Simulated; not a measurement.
```xyz
6
charge 1, multiplicity 2
C     0.6081   -0.2371   -0.4957
C    -0.5779    0.2232    0.4681
O     1.1442    0.6237   -1.0575
O    -1.2116   -0.5598    1.1050
H     0.7971   -1.3140   -0.5309
H    -0.8209    1.2969    0.5497
```

Geometry: a fixed input geometry, not necessarily a minimum.

What structure does this define?

Formula C2H2O2(+). It is an open-shell species. All atoms lie on one plane. Coordination: 2 C trigonal planar.

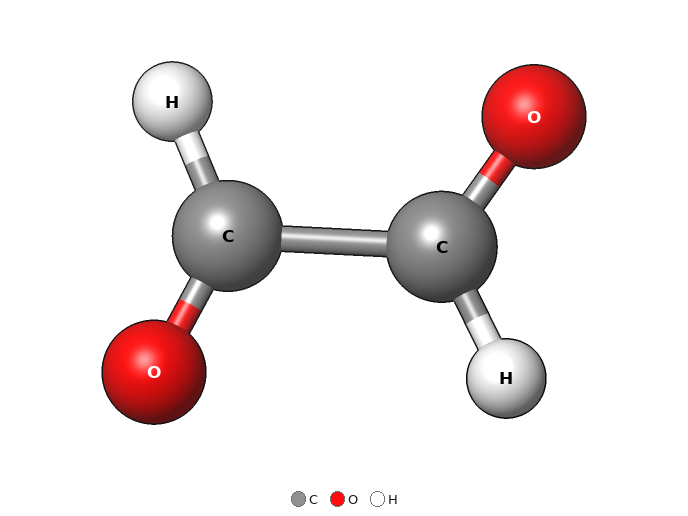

Source: calculation with the program.
